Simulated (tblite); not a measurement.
**Run report: C4H2BCl2FS, molecular dynamics (part 1 of 2)**

System: C4H2BCl2FS.
Method: GFN2-xTB Langevin dynamics, gas phase (tblite 0.8.0).

It belongs to a series of runs on one base structure; here: H on C replaced by BCl2.

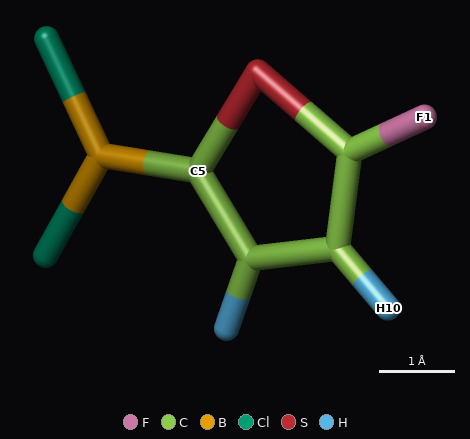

**Figure 1.** The input geometry (stick view, seen at a tilt; atoms are numbered from 1 in the order of the input). Bond lengths as drawn: B–C 1.53 Å, B–Cl 1.72 Å, C–C 1.36 to 1.40 Å, C–F 1.33 Å, C–H 1.07 to 1.08 Å and C–S 1.72 to 1.75 Å.

The input
```
{"job": {"kind": "md", "xc": "GFN2-xTB", "basis": "xTB", "temperature": 600, "steps": 2000, "every": 50}, "charge": 0, "multiplicity": 1}
F     -2.822917    -1.581673     0.057354
C     -1.694381    -0.882836     0.020656
C     -1.588748     0.454806    -0.222157
C     -0.249651     0.864858    -0.185937
C      0.651538    -0.144638     0.079582
B      2.176519    -0.048910     0.190518
Cl     2.954184     1.471387    -0.032517
Cl     3.130190    -1.442312     0.535675
S     -0.188061    -1.664090     0.294248
H     -2.428315     1.096338    -0.413887
H      0.065067     1.879741    -0.349498
```

The first line tells a small driver script what to run in tblite; the rest is the geometry in Å.

Run on 1 CPU thread, shared host.

Run as:
```bash
OMP_NUM_THREADS=1 python <driver script> task.json out
```

What the program printed
```
t/fs     T/K      E/eV
    0.0   526.4   -760.35365
   25.0   390.2   -759.96813
   50.0   348.6   -759.70714
   75.0   503.7   -760.05075
  100.0   313.4   -759.83039
  125.0   350.0   -759.86393
  150.0   519.0   -759.91468
  175.0   659.6   -759.78705
  200.0   768.1   -759.60893
  225.0   668.9   -759.35349
  250.0   936.5   -759.66279
  275.0   545.1   -759.41923
  300.0   752.4   -759.59298
  325.0   747.5   -759.56748
  350.0   859.5   -759.38844
  375.0   796.8   -759.18806
  400.0   827.2   -759.31825
  425.0   635.6   -758.88536
  450.0  1122.0   -759.49553
  475.0  1314.6   -759.06061
  500.0  1003.5   -758.56995
  525.0   829.4   -758.61846
  550.0  1040.3   -759.28210
  575.0   843.1   -759.37352
  600.0   849.1   -759.10112
  625.0   860.8   -759.34828
  650.0   753.7   -759.26080
  675.0   711.7   -759.09005
  700.0   760.1   -759.54748
  725.0   621.7   -759.31176
  750.0   760.9   -759.71973
  775.0   711.7   -759.53931
  800.0   751.3   -759.22707
  825.0   710.7   -759.67623
  850.0   693.3   -759.51256
  875.0   685.1   -759.42881
  900.0   725.2   -759.59610
  925.0   475.6   -759.54647
  950.0   470.3   -759.39807
  975.0   509.4   -759.37820
 1000.0   657.4   -759.39251
```

Trajectory as extended XYZ (Å, eV, eV/Å), 41 frames, from step=0 to step=40
```
11
Properties=species:S:1:pos:R:3:forces:R:3 step=0 time_fs=0.0 energy=-760.35365 temperature=526.4
F    -2.8229   -1.5817    0.0574   -0.0019  -0.0010  -0.0011
C    -1.6944   -0.8828    0.0207   -0.0020   0.0023  -0.0014
C    -1.5887    0.4548   -0.2222    0.0014   0.0027   0.0013
C    -0.2497    0.8649   -0.1859    0.0036  -0.0008  -0.0010
C     0.6515   -0.1446    0.0796    0.0010  -0.0012   0.0016
B     2.1765   -0.0489    0.1905   -0.0023  -0.0002  -0.0009
Cl    2.9542    1.4714   -0.0325    0.0008   0.0010   0.0005
Cl    3.1302   -1.4423    0.5357   -0.0006   0.0003  -0.0003
S    -0.1881   -1.6641    0.2942    0.0030  -0.0024   0.0017
H    -2.4283    1.0963   -0.4139   -0.0022  -0.0016   0.0011
H     0.0651    1.8797   -0.3495   -0.0008   0.0010  -0.0015
11
Properties=species:S:1:pos:R:3:forces:R:3 step=1 time_fs=25.0 energy=-759.96813 temperature=390.2
F    -2.7899   -1.5458    0.1002   -0.2790  -0.0155  -0.3115
C    -1.6711   -0.8524   -0.0258   -0.1401   0.8958   0.3049
C    -1.5585    0.5109   -0.0862    0.9251   0.3507   0.0804
C    -0.2053    0.9478    0.0021   -0.7885  -0.4891   0.2452
C     0.6738   -0.0885    0.1087   -0.4972  -2.0814   0.2272
B     2.1731   -0.1183    0.2053    0.6669  -0.3076   0.2154
Cl    2.7763    1.4086   -0.1297    1.2045   0.8851  -0.1184
Cl    3.2397   -1.4833    0.6199   -0.6515   0.6298  -0.2420
S    -0.1826   -1.6328    0.1388    0.7063  -0.4492  -0.0019
H    -2.3621    1.1873   -0.2055   -0.5867   0.2931   0.0266
H     0.2044    1.9274    0.1654   -0.5597   0.2882  -0.4260
11
Properties=species:S:1:pos:R:3:forces:R:3 step=2 time_fs=50.0 energy=-759.70714 temperature=348.6
F    -2.7140   -1.4911    0.1693   -1.2566  -0.1516  -0.3208
C    -1.6565   -0.7339    0.0121   -0.0930  -0.0739   0.4049
C    -1.5523    0.6223    0.0686    0.5215   0.9670   0.4725
C    -0.1726    0.9049    0.1775    0.8149   2.9125  -0.9746
C     0.7247   -0.1208    0.1258   -2.3553  -1.6464   0.0097
B     2.1881   -0.1737    0.1983    1.4609   0.6435  -0.0102
Cl    2.8147    1.3814   -0.2172    0.9789   0.1984   0.0383
Cl    3.1313   -1.5276    0.6606    0.0498   0.0994  -0.1175
S    -0.1977   -1.6389   -0.0040    0.3248   0.5257   0.2211
H    -2.2704    1.4822    0.1251    0.4992  -1.5878  -0.1380
H     0.2514    1.9867    0.1144   -0.9450  -1.8868   0.4147
11
Properties=species:S:1:pos:R:3:forces:R:3 step=3 time_fs=75.0 energy=-760.05075 temperature=503.7
F    -2.8077   -1.4545    0.1733   -0.3049  -0.1727   0.1023
C    -1.6778   -0.7757    0.2289    0.2792   0.2588  -0.9654
C    -1.5548    0.5877    0.2489    0.4442  -0.6487   0.2237
C    -0.1866    0.9172    0.2117   -1.0159   0.4394  -0.0721
C     0.6961   -0.1088    0.0970   -0.4832  -0.6206  -0.3452
B     2.1950   -0.1023    0.1671    1.0668  -0.2063   0.0227
Cl    2.9871    1.3844   -0.2458    0.1847  -0.4527   0.2434
Cl    3.0252   -1.6005    0.6716   -0.1834   0.9060  -0.3498
S    -0.1858   -1.5798   -0.1379   -0.4485  -0.7506   0.7775
H    -2.3784    1.2683    0.3250    0.0346   0.0663   0.1361
H     0.1305    1.9126    0.2238    0.4264   1.1812   0.2268
11
Properties=species:S:1:pos:R:3:forces:R:3 step=4 time_fs=100.0 energy=-759.83039 temperature=313.4
F    -2.8883   -1.4717    0.1544    1.3930   0.3303   0.0582
C    -1.6796   -0.8272    0.1605   -0.6928  -0.0007   0.3083
C    -1.5763    0.5060    0.4457    0.4382   0.1573  -0.8858
C    -0.2680    1.0206    0.2068    0.8028  -1.4648   0.8908
C     0.6704   -0.0265    0.0222   -0.1076   0.6290   0.2401
B     2.2857   -0.0366    0.1291   -2.3090  -0.7866  -0.1797
Cl    3.1342    1.3514   -0.2334    0.5500   0.3656   0.0200
Cl    2.9253   -1.5947    0.6078    0.2359   0.5071  -0.1400
S    -0.1658   -1.5759   -0.0918    0.2913   0.0038  -0.1611
H    -2.4985    0.9690    0.7169    0.0227   0.8276  -0.0236
H     0.1164    2.0359    0.3578   -0.6244  -0.5686  -0.1272
11
Properties=species:S:1:pos:R:3:forces:R:3 step=5 time_fs=125.0 energy=-759.86393 temperature=350.0
F    -2.7670   -1.5893    0.1019    0.3058   0.4207   0.2126
C    -1.6567   -0.8323    0.1884   -0.4780   0.4133  -0.3466
C    -1.6251    0.5631    0.3038   -0.4589  -1.9049   0.9369
C    -0.2915    0.9764    0.3059    0.6587  -0.0547  -1.0593
C     0.5922   -0.0859    0.0002    1.3334   2.5144   0.6788
B     2.1797   -0.0206    0.0388   -1.1460   0.3298   0.1743
Cl    3.2060    1.3597   -0.1556   -0.4026  -0.1521  -0.0744
Cl    2.8399   -1.4853    0.5520    0.7785  -0.7186   0.0768
S    -0.1339   -1.6279   -0.0405   -1.1695   0.4020  -0.0627
H    -2.5290    1.0829    0.6395    0.6656  -0.0249  -0.5340
H     0.0024    2.0474    0.3655   -0.0869  -1.2248  -0.0024
11
Properties=species:S:1:pos:R:3:forces:R:3 step=6 time_fs=150.0 energy=-759.91468 temperature=519.0
F    -2.6875   -1.6925    0.0909   -1.2528  -0.1995  -0.0448
C    -1.6877   -0.8564    0.1016    0.6413   1.3961   0.1506
C    -1.6493    0.5341    0.1935   -0.4882  -2.2952  -0.5799
C    -0.3448    0.9894    0.1714   -0.5983   1.6460   0.4578
C     0.6075    0.0128    0.1448    0.5796   0.1679  -0.4689
B     2.1284    0.0698    0.0676    0.6397  -0.9538   0.7753
Cl    3.2428    1.3599   -0.0921   -0.4879  -0.0446  -0.1031
Cl    2.8343   -1.5367    0.4848    0.0654   0.4896  -0.3170
S    -0.1553   -1.5673    0.0506    0.8872   0.0435   0.1508
H    -2.5070    1.1246    0.0760   -0.8201   0.6040   0.2635
H    -0.2808    2.0840    0.3027    0.8342  -0.8540  -0.2843
11
Properties=species:S:1:pos:R:3:forces:R:3 step=7 time_fs=175.0 energy=-759.78705 temperature=659.6
F    -2.7269   -1.7326    0.0176    0.0488  -0.0355  -0.1699
C    -1.7051   -0.8930   -0.0207    1.1700  -0.9301   0.4494
C    -1.7532    0.4531   -0.0891    0.0097   0.3724  -0.6578
C    -0.4820    1.0180   -0.0213    1.7019   0.3058   0.2765
C     0.6070    0.1586    0.1741   -1.0263  -0.7069   0.2425
B     2.1289    0.0241    0.4234    0.2807   0.9732  -1.4679
Cl    3.2403    1.3381    0.0294   -0.4013  -0.1952   0.4764
Cl    2.8401   -1.5618    0.3941   -0.0911   0.1833   0.3887
S    -0.0314   -1.4935    0.1789   -1.7831   0.2684   0.0249
H    -2.6006    1.0655   -0.3517   -0.1453  -0.2535   0.3091
H    -0.3718    2.0845   -0.1266    0.2359   0.0180   0.1282
11
Properties=species:S:1:pos:R:3:forces:R:3 step=8 time_fs=200.0 energy=-759.60893 temperature=768.1
F    -2.7485   -1.7272   -0.2058    1.6193   0.9911   0.3386
C    -1.6308   -0.9292   -0.0357   -0.8510   0.4431  -1.1024
C    -1.6183    0.4278   -0.3533    0.4874  -0.2103   1.6593
C    -0.3607    1.0368   -0.0693    0.9220  -1.0869  -0.2685
C     0.6181    0.0975    0.3453   -2.3082   0.1980  -1.3250
B     2.1128    0.1219    0.3617   -0.1660  -1.6315   0.1456
Cl    3.1841    1.3145    0.1645    1.1484   2.1752  -0.1631
Cl    2.8173   -1.4761    0.3838    0.3482  -0.6792   0.1853
S    -0.0657   -1.5557    0.2607   -0.2304   0.4965   0.5931
H    -2.5399    0.9678   -0.3906   -0.1379   0.2075  -0.5768
H    -0.0071    2.0599   -0.3272   -0.8318  -0.9036   0.5139
11
Properties=species:S:1:pos:R:3:forces:R:3 step=9 time_fs=225.0 energy=-759.35349 temperature=668.9
F    -2.5868   -1.7421   -0.4292    0.4266   0.9463  -0.3653
C    -1.5369   -0.8641   -0.3339   -2.2100  -1.1340   0.4118
C    -1.6104    0.4986   -0.4901    0.7740   0.7481  -1.3301
C    -0.3116    0.9945   -0.1633    0.6002  -1.5748   1.7418
C     0.5636   -0.0536    0.3200   -0.5778   2.5034  -1.0494
B     2.0722    0.0332    0.2798    1.2297   0.0439   0.8998
Cl    3.1708    1.4652    0.2978   -1.0072  -0.8804  -0.1636
Cl    2.8247   -1.5395    0.4606    0.2877   0.3050  -0.1315
S    -0.1874   -1.5922    0.4047   -0.0962   0.3099  -0.5252
H    -2.3776    1.0600   -1.1383    1.1587  -1.0278   1.5589
H     0.0562    1.9784    0.1439   -0.5856  -0.2396  -1.0471
11
Properties=species:S:1:pos:R:3:forces:R:3 step=10 time_fs=250.0 energy=-759.66279 temperature=936.5
F    -2.5565   -1.7123   -0.7764   -0.4667  -0.3028   0.2501
C    -1.6095   -0.9066   -0.3487    0.0548   1.9788  -0.3760
C    -1.5298    0.4537   -0.6010    2.4379  -1.5207   1.5662
C    -0.2166    0.9295   -0.2014   -1.3475  -1.1664  -1.3062
C     0.7101   -0.0015    0.2117   -1.4547  -0.2145   0.1909
B     2.2365   -0.0364    0.3897   -0.8350   0.3405   0.1922
Cl    3.0253    1.5122    0.4208    0.2605  -0.5893  -0.0342
Cl    2.8543   -1.6386    0.5604    0.5944   0.3564   0.0389
S    -0.2282   -1.4851    0.4494    0.9557  -1.1348   0.0752
H    -2.2487    1.0958   -0.9839   -0.9839   0.5733  -0.6353
H     0.0080    1.8319   -0.6612    0.7846   1.6797   0.0382
11
Properties=species:S:1:pos:R:3:forces:R:3 step=11 time_fs=275.0 energy=-759.41923 temperature=545.1
F    -2.5225   -1.6340   -0.9694   -1.0827  -0.8969   0.3791
C    -1.6988   -0.8955   -0.2871    2.9502   2.7025  -0.3950
C    -1.4520    0.4587   -0.6592   -0.8721  -2.1020   0.2164
C    -0.1611    0.9184   -0.4699   -0.9270   0.5920   0.2140
C     0.6170   -0.0098    0.1858    0.9622   0.3019  -0.1148
B     2.1088   -0.0276    0.4915    0.3988  -0.8266  -0.0930
Cl    2.8839    1.4491    0.5095    0.7427   0.4635   0.0848
Cl    3.0012   -1.6311    0.6437   -0.5806   1.2055   0.0285
S    -0.1938   -1.4720    0.4600   -1.7864  -1.3456  -0.3744
H    -2.2402    1.0275   -1.0692   -0.4880   0.4285  -0.5308
H     0.0171    1.9195   -0.8665    0.6830  -0.5229   0.5851
11
Properties=species:S:1:pos:R:3:forces:R:3 step=12 time_fs=300.0 energy=-759.59298 temperature=752.4
F    -2.5116   -1.6557   -0.7530   -1.7281  -0.1307  -0.8199
C    -1.5330   -0.8090   -0.6061    0.8578   0.7187   0.9228
C    -1.3587    0.5322   -0.9568   -1.0514  -2.2326  -0.3005
C    -0.0901    0.9069   -0.4748   -0.2509  -0.8139  -0.3366
C     0.6474   -0.1210    0.0883    0.5378   0.3426   0.8378
B     2.1681   -0.1543    0.4566   -1.8565   2.7293  -0.1603
Cl    2.8930    1.4656    0.6707    0.1060  -0.5024  -0.1063
Cl    2.9545   -1.5356    0.6666    1.3314  -1.8823   0.3401
S    -0.3250   -1.5522    0.4162    0.3016   1.2278  -1.3294
H    -2.1097    0.9815   -1.6652    1.2207  -0.1022   1.1818
H     0.2693    1.8919   -0.5747    0.5316   0.6455  -0.2294
11
Properties=species:S:1:pos:R:3:forces:R:3 step=13 time_fs=325.0 energy=-759.56748 temperature=747.5
F    -2.6718   -1.6338   -0.6780    0.4153   0.9258  -1.0264
C    -1.5412   -0.8881   -0.7533    0.0882  -0.5799   1.5025
C    -1.2030    0.3696   -1.1688   -1.6291   0.0332   0.1621
C    -0.0277    0.8236   -0.5569    1.2523   0.4668  -1.3589
C     0.6435   -0.0925    0.2654   -0.7913   0.7662  -1.6100
B     2.1601    0.0544    0.4984   -0.4998  -1.5014   0.8927
Cl    2.9504    1.4972    0.8682    0.1138   0.0798  -0.2004
Cl    2.9249   -1.5505    0.6303    0.2807   0.6097  -0.0612
S    -0.3482   -1.5367    0.2946    0.9908  -0.2866   0.7602
H    -1.9491    0.9199   -1.7379    0.6645   0.1704  -0.0303
H     0.5286    1.6943   -1.0006   -0.8855  -0.6839   0.9697
11
Properties=species:S:1:pos:R:3:forces:R:3 step=14 time_fs=350.0 energy=-759.38844 temperature=859.5
F    -2.8012   -1.4074   -0.9446    1.9717   0.0256   0.7726
C    -1.5423   -0.8711   -0.6480   -2.0574  -1.9397  -0.3256
C    -1.2203    0.2800   -1.2321   -1.4178   1.8577  -2.7766
C    -0.0205    0.7919   -0.8362    1.8344   1.7217   2.2027
C     0.5770   -0.0322    0.1265    0.9312   0.4289  -0.3619
B     1.9682   -0.0637    0.7681    1.9392   0.7602  -0.8229
Cl    3.0227    1.4263    0.9822   -1.0893  -1.0794  -0.0001
Cl    2.9276   -1.5706    0.6913   -0.7166   0.7335   0.4020
S    -0.2591   -1.5174    0.3197   -1.5323  -0.4481   0.0099
H    -1.8105    0.7309   -2.0754    0.3810  -0.4292   1.2431
H     0.3071    1.8694   -0.9264   -0.2441  -1.6310  -0.3432
11
Properties=species:S:1:pos:R:3:forces:R:3 step=15 time_fs=375.0 energy=-759.18806 temperature=796.8
F    -2.8171   -1.2626   -1.0633    0.6670  -0.9282   1.3455
C    -1.5840   -0.7881   -0.6791   -2.4101  -3.6073   0.9331
C    -1.2921    0.2983   -1.3217    2.2379   2.4621   0.0312
C    -0.0125    0.6925   -0.9410    0.9270  -1.8972   1.6233
C     0.7544   -0.0959   -0.0927   -3.4006  -0.6514  -0.3405
B     2.1174   -0.0347    0.5195    1.2025  -0.2160   0.5493
Cl    3.0562    1.2939    1.1121   -0.4619   0.4622  -0.2947
Cl    2.9545   -1.5195    0.7614   -0.0077  -0.6078   0.0099
S    -0.3918   -1.4924    0.4210    0.1422   1.3359  -1.5002
H    -1.9807    0.8854   -1.8451   -0.5076   0.4332  -0.8865
H     0.4279    1.5082   -1.2996    1.6113   3.2146  -1.4703
11
Properties=species:S:1:pos:R:3:forces:R:3 step=16 time_fs=400.0 energy=-759.31825 temperature=827.2
F    -2.8955   -1.4153   -0.9089    2.1552   1.9344  -0.0615
C    -1.6906   -0.6849   -0.7908   -0.3580  -0.3094  -0.1133
C    -1.1589    0.4651   -1.3363   -1.1622   0.4650  -2.1756
C     0.1836    0.7261   -0.9826    0.4206   1.5592  -0.9091
C     0.7039   -0.1315   -0.0729   -0.5998  -0.6638   0.1855
B     2.1080   -0.0816    0.4828    1.9518  -0.7292   1.7358
Cl    3.0982    1.2749    1.2229   -1.1802  -0.5932  -0.9663
Cl    2.9845   -1.6077    0.8143   -0.6168   0.5365  -0.3562
S    -0.5136   -1.3757    0.2275    0.8389  -0.8677   1.1796
H    -1.6704    1.0219   -2.1649    0.4471  -0.4558   1.1119
H     0.9320    1.5027   -1.3761   -1.8965  -0.8761   0.3692
11
Properties=species:S:1:pos:R:3:forces:R:3 step=17 time_fs=425.0 energy=-758.88536 temperature=635.6
F    -2.7442   -1.2848   -0.8652   -2.3551  -0.3398  -0.9237
C    -1.6340   -0.6219   -0.9153    1.0044   0.0858   0.2222
C    -1.2135    0.5295   -1.5028    0.3340  -1.1282   1.3697
C     0.1133    0.7333   -0.9888    0.7756   3.2618   0.7604
C     0.6413   -0.1064   -0.0146    0.6490  -0.2257  -0.0229
B     2.1602   -0.1930    0.9025   -1.6975   0.2776  -2.6158
Cl    2.9982    1.2549    1.2462   -0.3501  -0.0842   0.2083
Cl    3.0668   -1.6613    0.8275   -0.5012   0.1876   0.3131
S    -0.5318   -1.4072    0.0928    1.6406  -0.6175   1.2262
H    -1.9521    1.1089   -2.0248    0.7496   0.4022  -0.3174
H     0.5382    1.7975   -1.0927   -0.2495  -1.8195  -0.2203
11
Properties=species:S:1:pos:R:3:forces:R:3 step=18 time_fs=450.0 energy=-759.49553 temperature=1122.0
F    -2.8237   -1.0994   -1.0805   -0.3619  -0.4550  -0.1585
C    -1.6180   -0.6690   -0.8493    3.4969   1.9442  -0.0837
C    -1.0383    0.5363   -1.3409   -2.6990  -1.1904   0.2233
C     0.1704    0.9234   -0.7382   -2.5023  -2.1654  -1.1427
C     0.6683   -0.0813   -0.0152    1.9985  -2.5452   1.4730
B     2.0963   -0.2563    0.5610    0.2470   1.1504   0.9601
Cl    2.8004    1.2190    1.2827   -0.1655  -0.2436  -0.4028
Cl    3.0514   -1.6475    0.8356   -0.3931  -0.1692  -0.3083
S    -0.3441   -1.5338    0.1107   -1.5215   1.4836  -0.8467
H    -1.5898    1.1172   -2.1007    0.3534  -0.2329   0.7658
H     0.6433    1.7371   -1.0942    1.5477   2.4236  -0.4796
11
Properties=species:S:1:pos:R:3:forces:R:3 step=19 time_fs=475.0 energy=-759.06061 temperature=1314.6
F    -2.6315   -0.9372   -1.2116   -2.2559  -1.9009  -0.2965
C    -1.4286   -0.6844   -0.8430    0.1213   4.3528  -0.7058
C    -1.0727    0.6781   -1.0421    1.5531  -3.9527   1.6129
C     0.2214    0.7730   -0.5451   -1.3652   5.9998  -2.6102
C     0.8851   -0.2679   -0.1473   -1.7466  -2.8860   0.5743
B     2.1660   -0.2361    0.4984    2.2942   0.3480   2.1760
Cl    2.5872    1.2690    1.3788    0.2563  -0.4774  -0.4613
Cl    2.9777   -1.6735    0.7830    0.8641  -0.6035   0.2233
S    -0.3211   -1.5937   -0.0113    1.3020  -1.2777  -0.0463
H    -1.6053    1.4476   -1.4449   -1.3266   1.2475  -0.8855
H     0.6420    1.7912   -0.6951    0.3033  -0.8500   0.4191
11
Properties=species:S:1:pos:R:3:forces:R:3 step=20 time_fs=500.0 energy=-758.56995 temperature=1003.5
F    -2.6051   -1.1130   -1.2092    1.5843   1.3846   1.1302
C    -1.4228   -0.5003   -0.7315   -1.0975  -0.6268  -1.3289
C    -1.0876    0.8612   -0.8540   -0.4815  -2.1453   0.2102
C     0.3365    0.9335   -0.6595   -1.7194   0.8055   2.7760
C     0.9474   -0.1912   -0.1204   -3.6056  -1.2277  -1.9942
B     2.0746   -0.3407    0.7747    2.0373   1.1895   0.5168
Cl    2.4094    1.3370    1.4601    0.6293  -1.1452   0.3104
Cl    3.0176   -1.7486    0.7328    0.2984   0.0448   0.6818
S    -0.2089   -1.6844   -0.2508    0.4089   3.0042  -0.6431
H    -1.9289    1.6277   -0.8749    1.7587  -0.9767  -0.4946
H     0.7162    1.8820   -0.2504    0.1871  -0.3068  -1.1647
```

The tblite run behind this (11 atoms in its input) took 66 s (wall time) on one thread (processor not recorded).
